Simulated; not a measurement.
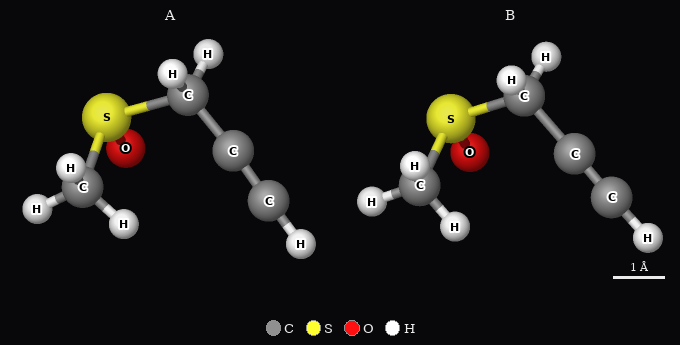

Two geometries of C$_{4}$H$_{6}$OS (coarse preliminary run), drawn at one scale. One is the start of a relaxation, the other its converged end. Style: ball-and-stick. Shown at a tilt.

Method: RKS PBE-D4/def2-SVP. Settings: force threshold 0.03 eV/Å; at most 200 steps.

> Which one is relaxed?

Structure A is the relaxed one. The start comes from a force field. The atom that moves furthest after the best rigid fit is an H atom (0.20 Å). Largest moves by element: H 0.20 Å, O 0.12 Å, C 0.09 Å, S 0.09 Å. Among the contacts that change: C–S 1.773 → 1.923 Å, C–C 1.536 → 1.439 Å, C–H 1.028 → 1.109 Å, C–C 1.151 → 1.224 Å. Among the angles between lasting bonds that change: S–C–H 107.7° → 102.1°, C–C–H 108.1° → 113.7°, S–C–H 110.3° → 106.3°. Over 7 accepted moves (8 points after the start) the energy falls by 76.2 kJ/mol. The largest force component goes from 9.2 to 0.029 eV/Å. The line search rejected the trial step at point 5 of the run, counted from 0.

Time and hardware: a run of the calculation behind this (12 atoms in its input) took 9 s on 4 threads of Intel Xeon Platinum 8488C. Launch command: `dft run in.yaml --threads 4 --pin off --events-out ev --progress --plain --max-ram 10444MiB`. The host was shared, and the program was a development build.
